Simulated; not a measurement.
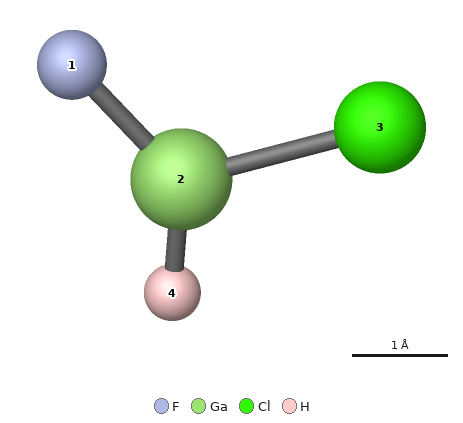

*The input geometry (ball-and-stick view, seen at a tilt; atoms are numbered from 1 in the order of the input). Sticks mark near contacts.*

## Run report: GaHClF, molecular dynamics (part 1 of 4)

System: GaHClF.
Method: UKS PBE0-D4/def2-SVP.

It belongs to a series of runs on one base structure; here: dynamics from the last frame of an earlier run. Figures and captions count atoms from 1; the log counts them from 0 in places.

What the program printed
```
Engine: dft, aarch64-unknown-linux-gnu
Functional definition: PBE0
  parameter a = 0.25
  parameter kappa = 0.804
  parameter beta = 0.06672455060314922
  exchange = (1 - a)*pbe_x(kappa = kappa, mu = beta*pi^2/3) + a*exact_x
  correlation = pbe_c(beta = beta)
697 factors; integrals over basis functions are off by at most 3.5e-4 eV
mean field evaluation 1: about -67606.6446 eV, gradient 2.8e1 eV
mean field evaluation 2: about -67601.0088 eV, gradient 5.2e1 eV
mean field evaluation 4: about -67609.1591 eV, gradient 1.8e0 eV
mean field evaluation 8: about -67609.1772 eV, gradient 6.8e-2 eV
mean field evaluation 16: about -67609.1772 eV, gradient 1.4e-5 eV
mean field -67609.17721386 eV, -2484.5914354632 hartree, gradient 1.4e-5 eV, S^2 0.000000; 0 other end points of the search recorded, 0 dependent functions left out
the calculation of the forces begins
reference -67609.17724029 eV, -2484.5914364344 hartree; 29, 29 occupied and 40, 40 virtual orbitals, 697 factors
md step     0: t =     0.00 fs  T =   225.0 K  F+E_penalty+E_count = -67609.23793485 eV  E_kin = 0.116334 eV  (27 SCF iters)
these checks for a lower state are left out or cut short: starts, cluster_reference, orbital_swaps, neighbouring_geometries, increment
697 factors; integrals over basis functions are off by at most 3.5e-4 eV
mean field -67609.23237093 eV, -2484.5934624482 hartree, gradient 6.0e-6 eV, S^2 0.000000; 0 other end points of the search recorded, 0 dependent functions left out
the calculation of the forces begins
reference -67609.23239736 eV, -2484.5934634191 hartree; 29, 29 occupied and 40, 40 virtual orbitals, 697 factors
md step     1: t =     0.50 fs  T =   350.5 K  F+E_penalty+E_count = -67609.29303093 eV  E_kin = 0.181237 eV  (31 SCF iters)
[... from here on the SCF iterations and repeated set-up lines of each step are left out, up to the last step ...]
md step     2: t =     1.00 fs  T =   533.9 K  F+E_penalty+E_count = -67609.40603833 eV  E_kin = 0.276042 eV  (30 SCF iters)
md step     3: t =     1.50 fs  T =   820.3 K  F+E_penalty+E_count = -67609.54509983 eV  E_kin = 0.424127 eV  (30 SCF iters)
md step     4: t =     2.00 fs  T =  1029.4 K  F+E_penalty+E_count = -67609.67390024 eV  E_kin = 0.532249 eV  (30 SCF iters, 3 dispersion substeps)
md step     5: t =     2.50 fs  T =  1142.9 K  F+E_penalty+E_count = -67609.76483766 eV  E_kin = 0.590938 eV  (30 SCF iters, 3 dispersion substeps)
md step     6: t =     3.00 fs  T =  1175.4 K  F+E_penalty+E_count = -67609.81004770 eV  E_kin = 0.607726 eV  (31 SCF iters, 3 dispersion substeps)
md step     7: t =     3.50 fs  T =  1140.3 K  F+E_penalty+E_count = -67609.81340627 eV  E_kin = 0.589586 eV  (31 SCF iters, 3 dispersion substeps)
md step     8: t =     4.00 fs  T =  1089.6 K  F+E_penalty+E_count = -67609.78376901 eV  E_kin = 0.563384 eV  (31 SCF iters, 3 dispersion substeps)
md step     9: t =     4.50 fs  T =   987.2 K  F+E_penalty+E_count = -67609.73051424 eV  E_kin = 0.510445 eV  (31 SCF iters, 3 dispersion substeps)
md step    10: t =     5.00 fs  T =   874.5 K  F+E_penalty+E_count = -67609.66334563 eV  E_kin = 0.452136 eV  (31 SCF iters, 3 dispersion substeps)
md step    11: t =     5.50 fs  T =   749.4 K  F+E_penalty+E_count = -67609.59026119 eV  E_kin = 0.387460 eV  (32 SCF iters, 3 dispersion substeps)
md step    12: t =     6.00 fs  T =   583.0 K  F+E_penalty+E_count = -67609.51846822 eV  E_kin = 0.301460 eV  (32 SCF iters, 3 dispersion substeps)
md step    13: t =     6.50 fs  T =   435.7 K  F+E_penalty+E_count = -67609.45300247 eV  E_kin = 0.225300 eV  (32 SCF iters, 3 dispersion substeps)
md step    14: t =     7.00 fs  T =   324.3 K  F+E_penalty+E_count = -67609.39804774 eV  E_kin = 0.167687 eV  (33 SCF iters, 3 dispersion substeps)
md step    15: t =     7.50 fs  T =   275.2 K  F+E_penalty+E_count = -67609.35714477 eV  E_kin = 0.142264 eV  (27 SCF iters, 3 dispersion substeps)
md step    16: t =     8.00 fs  T =   227.1 K  F+E_penalty+E_count = -67609.32968523 eV  E_kin = 0.117441 eV  (27 SCF iters, 3 dispersion substeps)
md step    17: t =     8.50 fs  T =   219.1 K  F+E_penalty+E_count = -67609.31510626 eV  E_kin = 0.113305 eV  (30 SCF iters, 3 dispersion substeps)
md step    18: t =     9.00 fs  T =   211.4 K  F+E_penalty+E_count = -67609.31496861 eV  E_kin = 0.109319 eV  (26 SCF iters, 3 dispersion substeps)
md step    19: t =     9.50 fs  T =   238.2 K  F+E_penalty+E_count = -67609.33067674 eV  E_kin = 0.123177 eV  (27 SCF iters, 3 dispersion substeps)
md step    20: t =    10.00 fs  T =   290.4 K  F+E_penalty+E_count = -67609.36172570 eV  E_kin = 0.150167 eV  (27 SCF iters, 3 dispersion substeps)
md step    21: t =    10.50 fs  T =   371.6 K  F+E_penalty+E_count = -67609.40780453 eV  E_kin = 0.192157 eV  (26 SCF iters, 3 dispersion substeps)
md step    22: t =    11.00 fs  T =   521.6 K  F+E_penalty+E_count = -67609.46657888 eV  E_kin = 0.269675 eV  (32 SCF iters, 3 dispersion substeps)
md step    23: t =    11.50 fs  T =   653.3 K  F+E_penalty+E_count = -67609.53458211 eV  E_kin = 0.337760 eV  (31 SCF iters, 3 dispersion substeps)
md step    24: t =    12.00 fs  T =   747.2 K  F+E_penalty+E_count = -67609.60841589 eV  E_kin = 0.386337 eV  (31 SCF iters, 3 dispersion substeps)
md step    25: t =    12.50 fs  T =   874.4 K  F+E_penalty+E_count = -67609.68323560 eV  E_kin = 0.452108 eV  (31 SCF iters, 3 dispersion substeps)
md step    26: t =    13.00 fs  T =   981.1 K  F+E_penalty+E_count = -67609.75239069 eV  E_kin = 0.507280 eV  (31 SCF iters, 3 dispersion substeps)
md step    27: t =    13.50 fs  T =  1051.3 K  F+E_penalty+E_count = -67609.80815742 eV  E_kin = 0.543546 eV  (31 SCF iters, 3 dispersion substeps)
md step    28: t =    14.00 fs  T =  1161.3 K  F+E_penalty+E_count = -67609.84373667 eV  E_kin = 0.600434 eV  (31 SCF iters, 3 dispersion substeps)
md step    29: t =    14.50 fs  T =  1163.9 K  F+E_penalty+E_count = -67609.85033590 eV  E_kin = 0.601802 eV  (31 SCF iters, 3 dispersion substeps)
md step    30: t =    15.00 fs  T =  1104.3 K  F+E_penalty+E_count = -67609.82265362 eV  E_kin = 0.570993 eV  (31 SCF iters, 3 dispersion substeps)
md step    31: t =    15.50 fs  T =  1005.5 K  F+E_penalty+E_count = -67609.76058002 eV  E_kin = 0.519862 eV  (30 SCF iters, 3 dispersion substeps)
md step    32: t =    16.00 fs  T =   879.6 K  F+E_penalty+E_count = -67609.66864623 eV  E_kin = 0.454787 eV  (31 SCF iters, 3 dispersion substeps)
md step    33: t =    16.50 fs  T =   694.0 K  F+E_penalty+E_count = -67609.56444412 eV  E_kin = 0.358842 eV  (30 SCF iters, 3 dispersion substeps)
md step    34: t =    17.00 fs  T =   543.6 K  F+E_penalty+E_count = -67609.47585721 eV  E_kin = 0.281063 eV  (31 SCF iters, 3 dispersion substeps)
md step    35: t =    17.50 fs  T =   498.6 K  F+E_penalty+E_count = -67609.43025734 eV  E_kin = 0.257811 eV  (30 SCF iters, 3 dispersion substeps)
md step    36: t =    18.00 fs  T =   498.8 K  F+E_penalty+E_count = -67609.44650154 eV  E_kin = 0.257922 eV  (31 SCF iters, 3 dispersion substeps)
md step    37: t =    18.50 fs  T =   637.2 K  F+E_penalty+E_count = -67609.51870798 eV  E_kin = 0.329467 eV  (30 SCF iters, 3 dispersion substeps)
md step    38: t =    19.00 fs  T =   815.4 K  F+E_penalty+E_count = -67609.62136545 eV  E_kin = 0.421588 eV  (28 SCF iters, 3 dispersion substeps)
md step    39: t =    19.50 fs  T =  1000.9 K  F+E_penalty+E_count = -67609.72574164 eV  E_kin = 0.517510 eV  (31 SCF iters, 3 dispersion substeps)
md step    40: t =    20.00 fs  T =  1160.1 K  F+E_penalty+E_count = -67609.81052053 eV  E_kin = 0.599842 eV  (31 SCF iters, 3 dispersion substeps)
md step    41: t =    20.50 fs  T =  1289.5 K  F+E_penalty+E_count = -67609.86286073 eV  E_kin = 0.666731 eV  (31 SCF iters, 3 dispersion substeps)
md step    42: t =    21.00 fs  T =  1316.4 K  F+E_penalty+E_count = -67609.87742955 eV  E_kin = 0.680612 eV  (31 SCF iters, 3 dispersion substeps)
md step    43: t =    21.50 fs  T =  1269.0 K  F+E_penalty+E_count = -67609.85688209 eV  E_kin = 0.656101 eV  (31 SCF iters, 3 dispersion substeps)
md step    44: t =    22.00 fs  T =  1138.4 K  F+E_penalty+E_count = -67609.80946939 eV  E_kin = 0.588581 eV  (31 SCF iters, 3 dispersion substeps)
md step    45: t =    22.50 fs  T =  1002.9 K  F+E_penalty+E_count = -67609.74574577 eV  E_kin = 0.518545 eV  (31 SCF iters, 3 dispersion substeps)
md step    46: t =    23.00 fs  T =   872.7 K  F+E_penalty+E_count = -67609.67360993 eV  E_kin = 0.451210 eV  (31 SCF iters, 3 dispersion substeps)
md step    47: t =    23.50 fs  T =   736.3 K  F+E_penalty+E_count = -67609.60009674 eV  E_kin = 0.380717 eV  (31 SCF iters, 3 dispersion substeps)
md step    48: t =    24.00 fs  T =   604.5 K  F+E_penalty+E_count = -67609.53187333 eV  E_kin = 0.312557 eV  (31 SCF iters, 3 dispersion substeps)
md step    49: t =    24.50 fs  T =   481.3 K  F+E_penalty+E_count = -67609.47518545 eV  E_kin = 0.248876 eV  (32 SCF iters, 3 dispersion substeps)
md step    50: t =    25.00 fs  T =   408.4 K  F+E_penalty+E_count = -67609.43364359 eV  E_kin = 0.211136 eV  (27 SCF iters, 3 dispersion substeps)
md step    51: t =    25.50 fs  T =   367.8 K  F+E_penalty+E_count = -67609.40500481 eV  E_kin = 0.190155 eV  (27 SCF iters, 3 dispersion substeps)
md step    52: t =    26.00 fs  T =   323.7 K  F+E_penalty+E_count = -67609.38940814 eV  E_kin = 0.167383 eV  (26 SCF iters, 3 dispersion substeps)
md step    53: t =    26.50 fs  T =   335.1 K  F+E_penalty+E_count = -67609.38983750 eV  E_kin = 0.173279 eV  (27 SCF iters, 3 dispersion substeps)
md step    54: t =    27.00 fs  T =   380.5 K  F+E_penalty+E_count = -67609.40648509 eV  E_kin = 0.196746 eV  (25 SCF iters, 3 dispersion substeps)
md step    55: t =    27.50 fs  T =   438.5 K  F+E_penalty+E_count = -67609.43778752 eV  E_kin = 0.226700 eV  (26 SCF iters, 3 dispersion substeps)
md step    56: t =    28.00 fs  T =   541.0 K  F+E_penalty+E_count = -67609.48349122 eV  E_kin = 0.279740 eV  (27 SCF iters, 3 dispersion substeps)
md step    57: t =    28.50 fs  T =   636.7 K  F+E_penalty+E_count = -67609.54175248 eV  E_kin = 0.329207 eV  (29 SCF iters, 3 dispersion substeps)
md step    58: t =    29.00 fs  T =   763.9 K  F+E_penalty+E_count = -67609.60850107 eV  E_kin = 0.394980 eV  (33 SCF iters, 3 dispersion substeps)
md step    59: t =    29.50 fs  T =   899.4 K  F+E_penalty+E_count = -67609.67957798 eV  E_kin = 0.465043 eV  (31 SCF iters, 3 dispersion substeps)
md step    60: t =    30.00 fs  T =   989.8 K  F+E_penalty+E_count = -67609.74900695 eV  E_kin = 0.511788 eV  (31 SCF iters, 3 dispersion substeps)
md step    61: t =    30.50 fs  T =  1062.7 K  F+E_penalty+E_count = -67609.80964260 eV  E_kin = 0.549478 eV  (31 SCF iters, 3 dispersion substeps)
md step    62: t =    31.00 fs  T =  1056.9 K  F+E_penalty+E_count = -67609.85281851 eV  E_kin = 0.546450 eV  (31 SCF iters, 3 dispersion substeps)
md step    63: t =    31.50 fs  T =  1082.6 K  F+E_penalty+E_count = -67609.87129825 eV  E_kin = 0.559732 eV  (30 SCF iters, 3 dispersion substeps)
md step    64: t =    32.00 fs  T =  1000.7 K  F+E_penalty+E_count = -67609.85773420 eV  E_kin = 0.517423 eV  (30 SCF iters, 3 dispersion substeps)
md step    65: t =    32.50 fs  T =   889.1 K  F+E_penalty+E_count = -67609.80953650 eV  E_kin = 0.459676 eV  (30 SCF iters, 3 dispersion substeps)
md step    66: t =    33.00 fs  T =   719.2 K  F+E_penalty+E_count = -67609.73164885 eV  E_kin = 0.371832 eV  (30 SCF iters, 3 dispersion substeps)
md step    67: t =    33.50 fs  T =   569.6 K  F+E_penalty+E_count = -67609.63815782 eV  E_kin = 0.294521 eV  (30 SCF iters, 3 dispersion substeps)
md step    68: t =    34.00 fs  T =   446.7 K  F+E_penalty+E_count = -67609.54897803 eV  E_kin = 0.230987 eV  (31 SCF iters, 3 dispersion substeps)
md step    69: t =    34.50 fs  T =   344.8 K  F+E_penalty+E_count = -67609.48608541 eV  E_kin = 0.178289 eV  (31 SCF iters, 3 dispersion substeps)
md step    70: t =    35.00 fs  T =   333.9 K  F+E_penalty+E_count = -67609.46940954 eV  E_kin = 0.172659 eV  (25 SCF iters, 3 dispersion substeps)
md step    71: t =    35.50 fs  T =   405.3 K  F+E_penalty+E_count = -67609.50408125 eV  E_kin = 0.209549 eV  (31 SCF iters, 3 dispersion substeps)
md step    72: t =    36.00 fs  T =   565.7 K  F+E_penalty+E_count = -67609.57930153 eV  E_kin = 0.292480 eV  (31 SCF iters, 3 dispersion substeps)
md step    73: t =    36.50 fs  T =   775.1 K  F+E_penalty+E_count = -67609.67432552 eV  E_kin = 0.400763 eV  (30 SCF iters, 3 dispersion substeps)
md step    74: t =    37.00 fs  T =   936.4 K  F+E_penalty+E_count = -67609.76203555 eV  E_kin = 0.484168 eV  (30 SCF iters, 3 dispersion substeps)
md step    75: t =    37.50 fs  T =  1076.2 K  F+E_penalty+E_count = -67609.82278732 eV  E_kin = 0.556426 eV  (30 SCF iters, 3 dispersion substeps)
md step    76: t =    38.00 fs  T =  1125.7 K  F+E_penalty+E_count = -67609.84904297 eV  E_kin = 0.582055 eV  (30 SCF iters, 3 dispersion substeps)
md step    77: t =    38.50 fs  T =  1072.2 K  F+E_penalty+E_count = -67609.84271486 eV  E_kin = 0.554349 eV  (29 SCF iters, 3 dispersion substeps)
md step    78: t =    39.00 fs  T =  1025.2 K  F+E_penalty+E_count = -67609.81050796 eV  E_kin = 0.530087 eV  (31 SCF iters, 3 dispersion substeps)
md step    79: t =    39.50 fs  T =  1000.4 K  F+E_penalty+E_count = -67609.75744926 eV  E_kin = 0.517236 eV  (31 SCF iters, 3 dispersion substeps)
md step    80: t =    40.00 fs  T =   887.5 K  F+E_penalty+E_count = -67609.68942315 eV  E_kin = 0.458892 eV  (31 SCF iters, 3 dispersion substeps)
md step    81: t =    40.50 fs  T =   732.7 K  F+E_penalty+E_count = -67609.61637807 eV  E_kin = 0.378842 eV  (31 SCF iters, 3 dispersion substeps)
md step    82: t =    41.00 fs  T =   599.9 K  F+E_penalty+E_count = -67609.54584513 eV  E_kin = 0.310194 eV  (31 SCF iters, 3 dispersion substeps)
md step    83: t =    41.50 fs  T =   475.5 K  F+E_penalty+E_count = -67609.48117745 eV  E_kin = 0.245859 eV  (32 SCF iters, 3 dispersion substeps)
md step    84: t =    42.00 fs  T =   355.2 K  F+E_penalty+E_count = -67609.42655919 eV  E_kin = 0.183634 eV  (32 SCF iters, 3 dispersion substeps)
md step    85: t =    42.50 fs  T =   251.8 K  F+E_penalty+E_count = -67609.38492969 eV  E_kin = 0.130193 eV  (26 SCF iters, 3 dispersion substeps)
md step    86: t =    43.00 fs  T =   186.9 K  F+E_penalty+E_count = -67609.35912187 eV  E_kin = 0.096613 eV  (26 SCF iters, 3 dispersion substeps)
md step    87: t =    43.50 fs  T =   163.3 K  F+E_penalty+E_count = -67609.35223589 eV  E_kin = 0.084423 eV  (26 SCF iters, 3 dispersion substeps)
md step    88: t =    44.00 fs  T =   172.0 K  F+E_penalty+E_count = -67609.36346053 eV  E_kin = 0.088909 eV  (25 SCF iters, 3 dispersion substeps)
md step    89: t =    44.50 fs  T =   219.8 K  F+E_penalty+E_count = -67609.39108302 eV  E_kin = 0.113653 eV  (26 SCF iters, 3 dispersion substeps)
md step    90: t =    45.00 fs  T =   307.7 K  F+E_penalty+E_count = -67609.43323310 eV  E_kin = 0.159081 eV  (26 SCF iters, 3 dispersion substeps)
md step    91: t =    45.50 fs  T =   464.9 K  F+E_penalty+E_count = -67609.48915486 eV  E_kin = 0.240392 eV  (32 SCF iters, 3 dispersion substeps)
md step    92: t =    46.00 fs  T =   627.0 K  F+E_penalty+E_count = -67609.55759425 eV  E_kin = 0.324160 eV  (31 SCF iters, 3 dispersion substeps)
md step    93: t =    46.50 fs  T =   745.5 K  F+E_penalty+E_count = -67609.63167151 eV  E_kin = 0.385463 eV  (31 SCF iters, 3 dispersion substeps)
md step    94: t =    47.00 fs  T =   907.2 K  F+E_penalty+E_count = -67609.70387636 eV  E_kin = 0.469035 eV  (31 SCF iters, 3 dispersion substeps)
md step    95: t =    47.50 fs  T =  1005.6 K  F+E_penalty+E_count = -67609.76571347 eV  E_kin = 0.519951 eV  (31 SCF iters, 3 dispersion substeps)
md step    96: t =    48.00 fs  T =  1115.6 K  F+E_penalty+E_count = -67609.80732159 eV  E_kin = 0.576806 eV  (30 SCF iters, 3 dispersion substeps)
md step    97: t =    48.50 fs  T =  1175.4 K  F+E_penalty+E_count = -67609.81805974 eV  E_kin = 0.607725 eV  (29 SCF iters, 3 dispersion substeps)
md step    98: t =    49.00 fs  T =  1097.8 K  F+E_penalty+E_count = -67609.78889797 eV  E_kin = 0.567603 eV  (30 SCF iters, 3 dispersion substeps)
md step    99: t =    49.50 fs  T =   955.5 K  F+E_penalty+E_count = -67609.71844891 eV  E_kin = 0.494049 eV  (30 SCF iters, 3 dispersion substeps)
md step   100: t =    50.00 fs  T =   784.1 K  F+E_penalty+E_count = -67609.61383856 eV  E_kin = 0.405405 eV  (30 SCF iters, 3 dispersion substeps)
md step   101: t =    50.50 fs  T =   516.9 K  F+E_penalty+E_count = -67609.49885520 eV  E_kin = 0.267265 eV  (30 SCF iters, 3 dispersion substeps)
md step   102: t =    51.00 fs  T =   352.7 K  F+E_penalty+E_count = -67609.40754237 eV  E_kin = 0.182371 eV  (31 SCF iters, 3 dispersion substeps)
md step   103: t =    51.50 fs  T =   291.9 K  F+E_penalty+E_count = -67609.36620411 eV  E_kin = 0.150903 eV  (31 SCF iters, 3 dispersion substeps)
md step   104: t =    52.00 fs  T =   366.1 K  F+E_penalty+E_count = -67609.39298144 eV  E_kin = 0.189271 eV  (25 SCF iters, 3 dispersion substeps)
md step   105: t =    52.50 fs  T =   545.9 K  F+E_penalty+E_count = -67609.47851558 eV  E_kin = 0.282235 eV  (31 SCF iters, 3 dispersion substeps)
md step   106: t =    53.00 fs  T =   792.1 K  F+E_penalty+E_count = -67609.59252315 eV  E_kin = 0.409527 eV  (30 SCF iters, 3 dispersion substeps)
md step   107: t =    53.50 fs  T =   992.7 K  F+E_penalty+E_count = -67609.70293386 eV  E_kin = 0.513261 eV  (30 SCF iters, 3 dispersion substeps)
md step   108: t =    54.00 fs  T =  1158.3 K  F+E_penalty+E_count = -67609.78812419 eV  E_kin = 0.598893 eV  (30 SCF iters, 3 dispersion substeps)
md step   109: t =    54.50 fs  T =  1206.5 K  F+E_penalty+E_count = -67609.83782021 eV  E_kin = 0.623789 eV  (31 SCF iters, 3 dispersion substeps)
```

Cost: the PBE0-D4/def2-SVP dynamics run behind this (4 atoms in its input) needed 8.6 min of wall time on 2 threads of Arm Neoverse N1, with a peak memory of 0.18 GiB. The command was `dft run input.yaml --threads 2 --pin off --max-ram 3072MiB --backend cpu --events-out ev --progress --plain --runs-dir out`. The host was shared, so the time is rough. The program was a development build.
